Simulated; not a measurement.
Run report: ZrNH$_{3}$BrCl$_{2}$F, molecular dynamics (part 1 of 4)

- system: ZrNH$_{3}$BrCl$_{2}$F
- method: RKS PBE/def2-SVP

It belongs to a series of runs on one base structure; here: dynamics from the highest image of the converged band. Figures and captions count atoms from 1; the log counts them from 0 in places.

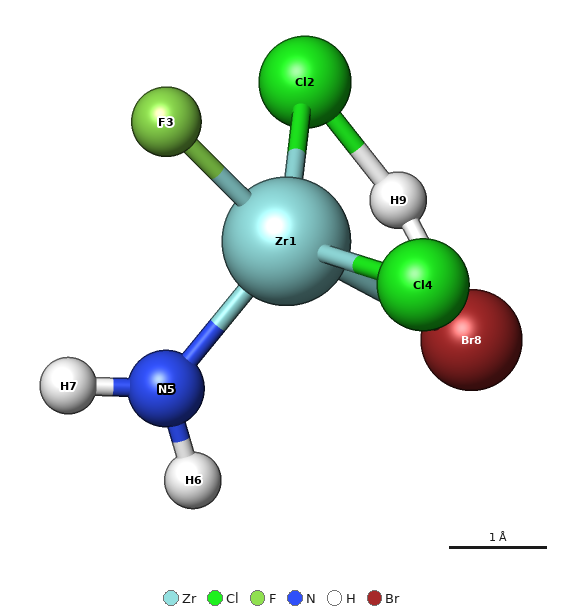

*The input geometry (ball-and-stick view, seen at a tilt; atoms are numbered from 1 in the order of the input). Sticks mark near contacts.*

## Input
```yaml
crystal:
  periodic: [false, false, false]
  atoms:
    - { symbol: Zr, position_ang: [-0.425683, 0.031236, 0.038925] }
    - { symbol: Cl, position_ang: [0.180938, -0.142267, 2.588836] }
    - { symbol: F, position_ang: [1.445746, -0.104127, -0.274806] }
    - { symbol: Cl, position_ang: [-1.068223, 1.849553, -1.331061] }
    - { symbol: "N", position_ang: [-0.991026, -1.702828, -0.786466] }
    - { symbol: H, position_ang: [-1.961513, -1.985853, -0.971245] }
    - { symbol: H, position_ang: [-0.350624, -2.412161, -1.1644] }
    - { symbol: Br, position_ang: [-2.818084, 0.253243, 1.547422] }
    - { symbol: H, position_ang: [-1.38903, 0.008001, 2.448895] }
basis:
  gaussian: { orbitals: def2-SVP }
hamiltonian:
  xc: pbe
md:
  timestep: 0.5
  n_steps: 200
  ensemble: nve
  temperature: 300.0
  initial_velocities: maxwell_boltzmann
  seed: 3693
```

Run as:
```bash
dft run input.yaml --threads 4 --pin off --max-ram 5120MiB --backend cpu --events-out ev --progress --plain --runs-dir out
```

## Log
```
Engine: dft, aarch64-unknown-linux-gnu
Functional definition: PBE
  parameter kappa = 0.804
  parameter beta = 0.06672455060314922
  exchange = pbe_x(kappa = kappa, mu = beta*pi^2/3)
  correlation = pbe_c(beta = beta)
1507 factors; their error is unknown
mean field evaluation 1: about -100580.6284 eV, gradient 7.5e1 eV
mean field evaluation 2: about -100452.9279 eV, gradient 2.5e2 eV
mean field evaluation 4: about -100589.2777 eV, gradient 3.4e1 eV
mean field evaluation 8: about -100591.6154 eV, gradient 5.2e-1 eV
mean field evaluation 16: about -100591.5123 eV, gradient 1.5e-3 eV
mean field -100591.51231824 eV, -3696.6698943194 hartree, gradient 4.3e-5 eV, S^2 0.000000; 0 other end points of the search recorded, 0 dependent functions left out
the calculation of the forces begins
reference -100591.51240443 eV, -3696.6698974868 hartree; 50, 50 occupied and 92, 92 virtual orbitals, 1507 factors
md step     0: t =     0.00 fs  T =   300.0 K  F+E_penalty+E_count = -100591.51231824 eV  E_kin = 0.271446 eV  conserved = -100591.24087224 eV  (31 SCF iters)
these checks for a lower state are left out or cut short: starts, cluster_reference, orbital_swaps, neighbouring_geometries, increment
1507 factors; their error is unknown
mean field -100591.50859653 eV, -3696.6697575490 hartree, gradient 2.5e-5 eV, S^2 0.000000; 0 other end points of the search recorded, 0 dependent functions left out
the calculation of the forces begins
reference -100591.50868270 eV, -3696.6697607159 hartree; 50, 50 occupied and 92, 92 virtual orbitals, 1507 factors
md step     1: t =     0.50 fs  T =   296.0 K  F+E_penalty+E_count = -100591.50859653 eV  E_kin = 0.267822 eV  conserved = -100591.24077442 eV  (33 SCF iters)
[... from here on the SCF iterations and repeated set-up lines of each step are left out, up to the last step ...]
md step     2: t =     1.00 fs  T =   285.5 K  F+E_penalty+E_count = -100591.49885061 eV  E_kin = 0.258289 eV  conserved = -100591.24056156 eV  (33 SCF iters)
md step     3: t =     1.50 fs  T =   271.9 K  F+E_penalty+E_count = -100591.48637319 eV  E_kin = 0.246051 eV  conserved = -100591.24032245 eV  (32 SCF iters)
md step     4: t =     2.00 fs  T =   259.5 K  F+E_penalty+E_count = -100591.47492647 eV  E_kin = 0.234793 eV  conserved = -100591.24013338 eV  (33 SCF iters)
md step     5: t =     2.50 fs  T =   251.4 K  F+E_penalty+E_count = -100591.46751915 eV  E_kin = 0.227476 eV  conserved = -100591.24004335 eV  (32 SCF iters)
md step     6: t =     3.00 fs  T =   249.2 K  F+E_penalty+E_count = -100591.46559307 eV  E_kin = 0.225520 eV  conserved = -100591.24007350 eV  (32 SCF iters)
md step     7: t =     3.50 fs  T =   252.5 K  F+E_penalty+E_count = -100591.46867001 eV  E_kin = 0.228453 eV  conserved = -100591.24021728 eV  (32 SCF iters)
md step     8: t =     4.00 fs  T =   258.6 K  F+E_penalty+E_count = -100591.47446358 eV  E_kin = 0.234024 eV  conserved = -100591.24043956 eV  (33 SCF iters)
md step     9: t =     4.50 fs  T =   263.9 K  F+E_penalty+E_count = -100591.47946918 eV  E_kin = 0.238794 eV  conserved = -100591.24067547 eV  (33 SCF iters)
md step    10: t =     5.00 fs  T =   264.4 K  F+E_penalty+E_count = -100591.48002592 eV  E_kin = 0.239190 eV  conserved = -100591.24083633 eV  (33 SCF iters)
md step    11: t =     5.50 fs  T =   257.4 K  F+E_penalty+E_count = -100591.47370876 eV  E_kin = 0.232871 eV  conserved = -100591.24083791 eV  (33 SCF iters)
md step    12: t =     6.00 fs  T =   243.1 K  F+E_penalty+E_count = -100591.46060690 eV  E_kin = 0.219960 eV  conserved = -100591.24064647 eV  (33 SCF iters)
md step    13: t =     6.50 fs  T =   224.8 K  F+E_penalty+E_count = -100591.44376514 eV  E_kin = 0.203439 eV  conserved = -100591.24032645 eV  (33 SCF iters)
md step    14: t =     7.00 fs  T =   207.9 K  F+E_penalty+E_count = -100591.42813399 eV  E_kin = 0.188100 eV  conserved = -100591.24003428 eV  (33 SCF iters)
md step    15: t =     7.50 fs  T =   197.0 K  F+E_penalty+E_count = -100591.41817811 eV  E_kin = 0.178245 eV  conserved = -100591.23993301 eV  (32 SCF iters)
md step    16: t =     8.00 fs  T =   193.8 K  F+E_penalty+E_count = -100591.41543990 eV  E_kin = 0.175363 eV  conserved = -100591.24007701 eV  (32 SCF iters)
md step    17: t =     8.50 fs  T =   196.0 K  F+E_penalty+E_count = -100591.41773080 eV  E_kin = 0.177359 eV  conserved = -100591.24037171 eV  (33 SCF iters)
md step    18: t =     9.00 fs  T =   198.8 K  F+E_penalty+E_count = -100591.42052196 eV  E_kin = 0.179873 eV  conserved = -100591.24064926 eV  (33 SCF iters)
md step    19: t =     9.50 fs  T =   197.5 K  F+E_penalty+E_count = -100591.41946197 eV  E_kin = 0.178681 eV  conserved = -100591.24078107 eV  (32 SCF iters)
md step    20: t =    10.00 fs  T =   189.7 K  F+E_penalty+E_count = -100591.41237210 eV  E_kin = 0.171637 eV  conserved = -100591.24073468 eV  (33 SCF iters)
md step    21: t =    10.50 fs  T =   176.0 K  F+E_penalty+E_count = -100591.39982684 eV  E_kin = 0.159269 eV  conserved = -100591.24055750 eV  (33 SCF iters)
md step    22: t =    11.00 fs  T =   159.3 K  F+E_penalty+E_count = -100591.38449159 eV  E_kin = 0.144162 eV  conserved = -100591.24032996 eV  (33 SCF iters)
md step    23: t =    11.50 fs  T =   143.4 K  F+E_penalty+E_count = -100591.36988930 eV  E_kin = 0.129760 eV  conserved = -100591.24012926 eV  (33 SCF iters)
md step    24: t =    12.00 fs  T =   131.7 K  F+E_penalty+E_count = -100591.35917708 eV  E_kin = 0.119167 eV  conserved = -100591.24000981 eV  (33 SCF iters)
md step    25: t =    12.50 fs  T =   126.3 K  F+E_penalty+E_count = -100591.35424469 eV  E_kin = 0.114243 eV  conserved = -100591.24000156 eV  (33 SCF iters)
md step    26: t =    13.00 fs  T =   127.2 K  F+E_penalty+E_count = -100591.35522332 eV  E_kin = 0.115115 eV  conserved = -100591.24010841 eV  (33 SCF iters)
md step    27: t =    13.50 fs  T =   132.8 K  F+E_penalty+E_count = -100591.36042993 eV  E_kin = 0.120124 eV  conserved = -100591.24030597 eV  (33 SCF iters)
md step    28: t =    14.00 fs  T =   139.5 K  F+E_penalty+E_count = -100591.36677313 eV  E_kin = 0.126232 eV  conserved = -100591.24054102 eV  (33 SCF iters)
md step    29: t =    14.50 fs  T =   143.6 K  F+E_penalty+E_count = -100591.37063314 eV  E_kin = 0.129900 eV  conserved = -100591.24073339 eV  (34 SCF iters)
md step    30: t =    15.00 fs  T =   141.8 K  F+E_penalty+E_count = -100591.36913898 eV  E_kin = 0.128344 eV  conserved = -100591.24079530 eV  (34 SCF iters)
md step    31: t =    15.50 fs  T =   133.6 K  F+E_penalty+E_count = -100591.36151139 eV  E_kin = 0.120839 eV  conserved = -100591.24067259 eV  (34 SCF iters)
md step    32: t =    16.00 fs  T =   120.9 K  F+E_penalty+E_count = -100591.34982781 eV  E_kin = 0.109433 eV  conserved = -100591.24039442 eV  (34 SCF iters)
md step    33: t =    16.50 fs  T =   108.8 K  F+E_penalty+E_count = -100591.33849071 eV  E_kin = 0.098402 eV  conserved = -100591.24008909 eV  (34 SCF iters)
md step    34: t =    17.00 fs  T =   102.0 K  F+E_penalty+E_count = -100591.33223151 eV  E_kin = 0.092307 eV  conserved = -100591.23992452 eV  (34 SCF iters)
md step    35: t =    17.50 fs  T =   103.4 K  F+E_penalty+E_count = -100591.33357988 eV  E_kin = 0.093584 eV  conserved = -100591.23999607 eV  (25 SCF iters)
md step    36: t =    18.00 fs  T =   111.8 K  F+E_penalty+E_count = -100591.34144221 eV  E_kin = 0.101186 eV  conserved = -100591.24025579 eV  (34 SCF iters)
md step    37: t =    18.50 fs  T =   123.0 K  F+E_penalty+E_count = -100591.35180223 eV  E_kin = 0.111248 eV  conserved = -100591.24055422 eV  (34 SCF iters)
md step    38: t =    19.00 fs  T =   131.8 K  F+E_penalty+E_count = -100591.35996763 eV  E_kin = 0.119222 eV  conserved = -100591.24074540 eV  (34 SCF iters)
md step    39: t =    19.50 fs  T =   134.9 K  F+E_penalty+E_count = -100591.36281258 eV  E_kin = 0.122047 eV  conserved = -100591.24076527 eV  (32 SCF iters)
md step    40: t =    20.00 fs  T =   131.7 K  F+E_penalty+E_count = -100591.35983664 eV  E_kin = 0.119201 eV  conserved = -100591.24063598 eV  (33 SCF iters)
md step    41: t =    20.50 fs  T =   124.3 K  F+E_penalty+E_count = -100591.35290236 eV  E_kin = 0.112475 eV  conserved = -100591.24042722 eV  (33 SCF iters)
md step    42: t =    21.00 fs  T =   116.0 K  F+E_penalty+E_count = -100591.34519089 eV  E_kin = 0.104975 eV  conserved = -100591.24021610 eV  (33 SCF iters)
md step    43: t =    21.50 fs  T =   110.4 K  F+E_penalty+E_count = -100591.33998717 eV  E_kin = 0.099923 eV  conserved = -100591.24006466 eV  (33 SCF iters)
md step    44: t =    22.00 fs  T =   110.1 K  F+E_penalty+E_count = -100591.33967142 eV  E_kin = 0.099659 eV  conserved = -100591.24001210 eV  (32 SCF iters)
md step    45: t =    22.50 fs  T =   116.0 K  F+E_penalty+E_count = -100591.34507107 eV  E_kin = 0.104998 eV  conserved = -100591.24007298 eV  (33 SCF iters)
md step    46: t =    23.00 fs  T =   127.1 K  F+E_penalty+E_count = -100591.35522251 eV  E_kin = 0.114987 eV  conserved = -100591.24023525 eV  (33 SCF iters)
md step    47: t =    23.50 fs  T =   140.5 K  F+E_penalty+E_count = -100591.36757922 eV  E_kin = 0.127122 eV  conserved = -100591.24045707 eV  (33 SCF iters)
md step    48: t =    24.00 fs  T =   152.6 K  F+E_penalty+E_count = -100591.37870357 eV  E_kin = 0.138036 eV  conserved = -100591.24066724 eV  (33 SCF iters)
md step    49: t =    24.50 fs  T =   159.8 K  F+E_penalty+E_count = -100591.38540786 eV  E_kin = 0.144630 eV  conserved = -100591.24077829 eV  (33 SCF iters)
md step    50: t =    25.00 fs  T =   160.7 K  F+E_penalty+E_count = -100591.38610355 eV  E_kin = 0.145381 eV  conserved = -100591.24072260 eV  (33 SCF iters)
md step    51: t =    25.50 fs  T =   156.2 K  F+E_penalty+E_count = -100591.38179861 eV  E_kin = 0.141299 eV  conserved = -100591.24049963 eV  (33 SCF iters)
md step    52: t =    26.00 fs  T =   150.1 K  F+E_penalty+E_count = -100591.37602120 eV  E_kin = 0.135814 eV  conserved = -100591.24020715 eV  (33 SCF iters)
md step    53: t =    26.50 fs  T =   147.3 K  F+E_penalty+E_count = -100591.37328574 eV  E_kin = 0.133282 eV  conserved = -100591.24000382 eV  (33 SCF iters)
md step    54: t =    27.00 fs  T =   151.1 K  F+E_penalty+E_count = -100591.37669908 eV  E_kin = 0.136690 eV  conserved = -100591.24000929 eV  (32 SCF iters)
md step    55: t =    27.50 fs  T =   161.3 K  F+E_penalty+E_count = -100591.38618278 eV  E_kin = 0.145965 eV  conserved = -100591.24021805 eV  (32 SCF iters)
md step    56: t =    28.00 fs  T =   174.7 K  F+E_penalty+E_count = -100591.39855065 eV  E_kin = 0.158042 eV  conserved = -100591.24050871 eV  (33 SCF iters)
md step    57: t =    28.50 fs  T =   186.3 K  F+E_penalty+E_count = -100591.40931507 eV  E_kin = 0.168580 eV  conserved = -100591.24073519 eV  (33 SCF iters)
md step    58: t =    29.00 fs  T =   192.4 K  F+E_penalty+E_count = -100591.41491097 eV  E_kin = 0.174100 eV  conserved = -100591.24081075 eV  (33 SCF iters)
md step    59: t =    29.50 fs  T =   191.6 K  F+E_penalty+E_count = -100591.41406964 eV  E_kin = 0.173337 eV  conserved = -100591.24073234 eV  (32 SCF iters)
md step    60: t =    30.00 fs  T =   185.0 K  F+E_penalty+E_count = -100591.40794118 eV  E_kin = 0.167389 eV  conserved = -100591.24055202 eV  (33 SCF iters)
md step    61: t =    30.50 fs  T =   175.7 K  F+E_penalty+E_count = -100591.39932372 eV  E_kin = 0.158983 eV  conserved = -100591.24034106 eV  (33 SCF iters)
md step    62: t =    31.00 fs  T =   167.3 K  F+E_penalty+E_count = -100591.39154784 eV  E_kin = 0.151383 eV  conserved = -100591.24016477 eV  (33 SCF iters)
md step    63: t =    31.50 fs  T =   162.9 K  F+E_penalty+E_count = -100591.38742252 eV  E_kin = 0.147352 eV  conserved = -100591.24007080 eV  (32 SCF iters)
md step    64: t =    32.00 fs  T =   164.0 K  F+E_penalty+E_count = -100591.38845193 eV  E_kin = 0.148367 eV  conserved = -100591.24008495 eV  (32 SCF iters)
md step    65: t =    32.50 fs  T =   170.4 K  F+E_penalty+E_count = -100591.39441667 eV  E_kin = 0.154210 eV  conserved = -100591.24020697 eV  (32 SCF iters)
md step    66: t =    33.00 fs  T =   180.1 K  F+E_penalty+E_count = -100591.40338658 eV  E_kin = 0.162980 eV  conserved = -100591.24040684 eV  (33 SCF iters)
md step    67: t =    33.50 fs  T =   189.6 K  F+E_penalty+E_count = -100591.41222152 eV  E_kin = 0.171598 eV  conserved = -100591.24062304 eV  (33 SCF iters)
md step    68: t =    34.00 fs  T =   195.4 K  F+E_penalty+E_count = -100591.41756576 eV  E_kin = 0.176794 eV  conserved = -100591.24077170 eV  (33 SCF iters)
md step    69: t =    34.50 fs  T =   194.9 K  F+E_penalty+E_count = -100591.41716756 eV  E_kin = 0.176394 eV  conserved = -100591.24077354 eV  (33 SCF iters)
md step    70: t =    35.00 fs  T =   188.4 K  F+E_penalty+E_count = -100591.41107013 eV  E_kin = 0.170469 eV  conserved = -100591.24060142 eV  (33 SCF iters)
md step    71: t =    35.50 fs  T =   178.7 K  F+E_penalty+E_count = -100591.40196877 eV  E_kin = 0.161650 eV  conserved = -100591.24031860 eV  (32 SCF iters)
md step    72: t =    36.00 fs  T =   170.3 K  F+E_penalty+E_count = -100591.39419379 eV  E_kin = 0.154127 eV  conserved = -100591.24006691 eV  (32 SCF iters)
md step    73: t =    36.50 fs  T =   167.5 K  F+E_penalty+E_count = -100591.39155723 eV  E_kin = 0.151571 eV  conserved = -100591.23998612 eV  (32 SCF iters)
md step    74: t =    37.00 fs  T =   171.5 K  F+E_penalty+E_count = -100591.39527552 eV  E_kin = 0.155159 eV  conserved = -100591.24011614 eV  (32 SCF iters)
md step    75: t =    37.50 fs  T =   180.1 K  F+E_penalty+E_count = -100591.40336476 eV  E_kin = 0.162990 eV  conserved = -100591.24037443 eV  (32 SCF iters)
md step    76: t =    38.00 fs  T =   189.3 K  F+E_penalty+E_count = -100591.41185923 eV  E_kin = 0.171238 eV  conserved = -100591.24062112 eV  (33 SCF iters)
md step    77: t =    38.50 fs  T =   194.7 K  F+E_penalty+E_count = -100591.41691180 eV  E_kin = 0.176162 eV  conserved = -100591.24074989 eV  (33 SCF iters)
md step    78: t =    39.00 fs  T =   194.2 K  F+E_penalty+E_count = -100591.41645586 eV  E_kin = 0.175727 eV  conserved = -100591.24072858 eV  (32 SCF iters)
md step    79: t =    39.50 fs  T =   188.1 K  F+E_penalty+E_count = -100591.41075670 eV  E_kin = 0.170167 eV  conserved = -100591.24058924 eV  (32 SCF iters)
md step    80: t =    40.00 fs  T =   178.6 K  F+E_penalty+E_count = -100591.40196134 eV  E_kin = 0.161566 eV  conserved = -100591.24039544 eV  (33 SCF iters)
md step    81: t =    40.50 fs  T =   169.0 K  F+E_penalty+E_count = -100591.39312128 eV  E_kin = 0.152908 eV  conserved = -100591.24021307 eV  (33 SCF iters)
md step    82: t =    41.00 fs  T =   162.5 K  F+E_penalty+E_count = -100591.38713170 eV  E_kin = 0.147035 eV  conserved = -100591.24009664 eV  (33 SCF iters)
md step    83: t =    41.50 fs  T =   161.1 K  F+E_penalty+E_count = -100591.38585084 eV  E_kin = 0.145771 eV  conserved = -100591.24007957 eV  (32 SCF iters)
md step    84: t =    42.00 fs  T =   165.1 K  F+E_penalty+E_count = -100591.38955066 eV  E_kin = 0.149379 eV  conserved = -100591.24017138 eV  (32 SCF iters)
md step    85: t =    42.50 fs  T =   172.9 K  F+E_penalty+E_count = -100591.39677806 eV  E_kin = 0.156426 eV  conserved = -100591.24035160 eV  (32 SCF iters)
md step    86: t =    43.00 fs  T =   181.4 K  F+E_penalty+E_count = -100591.40470006 eV  E_kin = 0.164132 eV  conserved = -100591.24056825 eV  (33 SCF iters)
md step    87: t =    43.50 fs  T =   187.0 K  F+E_penalty+E_count = -100591.40995157 eV  E_kin = 0.169208 eV  conserved = -100591.24074323 eV  (33 SCF iters)
md step    88: t =    44.00 fs  T =   186.9 K  F+E_penalty+E_count = -100591.40987028 eV  E_kin = 0.169075 eV  conserved = -100591.24079481 eV  (34 SCF iters)
md step    89: t =    44.50 fs  T =   180.2 K  F+E_penalty+E_count = -100591.40374289 eV  E_kin = 0.163063 eV  conserved = -100591.24067945 eV  (34 SCF iters)
md step    90: t =    45.00 fs  T =   169.1 K  F+E_penalty+E_count = -100591.39342313 eV  E_kin = 0.152990 eV  conserved = -100591.24043320 eV  (34 SCF iters)
md step    91: t =    45.50 fs  T =   157.5 K  F+E_penalty+E_count = -100591.38272515 eV  E_kin = 0.142551 eV  conserved = -100591.24017452 eV  (34 SCF iters)
md step    92: t =    46.00 fs  T =   149.8 K  F+E_penalty+E_count = -100591.37560761 eV  E_kin = 0.135567 eV  conserved = -100591.24004101 eV  (34 SCF iters)
md step    93: t =    46.50 fs  T =   148.1 K  F+E_penalty+E_count = -100591.37410471 eV  E_kin = 0.134007 eV  conserved = -100591.24009821 eV  (33 SCF iters)
md step    94: t =    47.00 fs  T =   151.5 K  F+E_penalty+E_count = -100591.37734119 eV  E_kin = 0.137043 eV  conserved = -100591.24029771 eV  (34 SCF iters)
md step    95: t =    47.50 fs  T =   156.6 K  F+E_penalty+E_count = -100591.38223215 eV  E_kin = 0.141709 eV  conserved = -100591.24052285 eV  (34 SCF iters)
md step    96: t =    48.00 fs  T =   159.8 K  F+E_penalty+E_count = -100591.38523185 eV  E_kin = 0.144563 eV  conserved = -100591.24066871 eV  (33 SCF iters)
md step    97: t =    48.50 fs  T =   158.3 K  F+E_penalty+E_count = -100591.38396041 eV  E_kin = 0.143271 eV  conserved = -100591.24068960 eV  (34 SCF iters)
md step    98: t =    49.00 fs  T =   151.8 K  F+E_penalty+E_count = -100591.37796624 eV  E_kin = 0.137369 eV  conserved = -100591.24059742 eV  (34 SCF iters)
md step    99: t =    49.50 fs  T =   141.6 K  F+E_penalty+E_count = -100591.36859130 eV  E_kin = 0.128153 eV  conserved = -100591.24043790 eV  (32 SCF iters)
md step   100: t =    50.00 fs  T =   130.4 K  F+E_penalty+E_count = -100591.35827982 eV  E_kin = 0.118013 eV  conserved = -100591.24026695 eV  (34 SCF iters)
md step   101: t =    50.50 fs  T =   121.1 K  F+E_penalty+E_count = -100591.34969244 eV  E_kin = 0.109556 eV  conserved = -100591.24013625 eV  (34 SCF iters)
md step   102: t =    51.00 fs  T =   115.8 K  F+E_penalty+E_count = -100591.34487444 eV  E_kin = 0.104790 eV  conserved = -100591.24008399 eV  (34 SCF iters)
md step   103: t =    51.50 fs  T =   115.5 K  F+E_penalty+E_count = -100591.34463919 eV  E_kin = 0.104511 eV  conserved = -100591.24012837 eV  (34 SCF iters)
md step   104: t =    52.00 fs  T =   119.4 K  F+E_penalty+E_count = -100591.34828259 eV  E_kin = 0.108021 eV  conserved = -100591.24026181 eV  (34 SCF iters)
md step   105: t =    52.50 fs  T =   125.2 K  F+E_penalty+E_count = -100591.35372105 eV  E_kin = 0.113274 eV  conserved = -100591.24044716 eV  (34 SCF iters)
```

Cost: the PBE/def2-SVP dynamics run behind this (9 atoms in its input) took 6.1 min of wall time on 4 threads of Arm Neoverse V2, with a peak memory of 0.25 GiB. The host was shared with other jobs. The program was a development build.
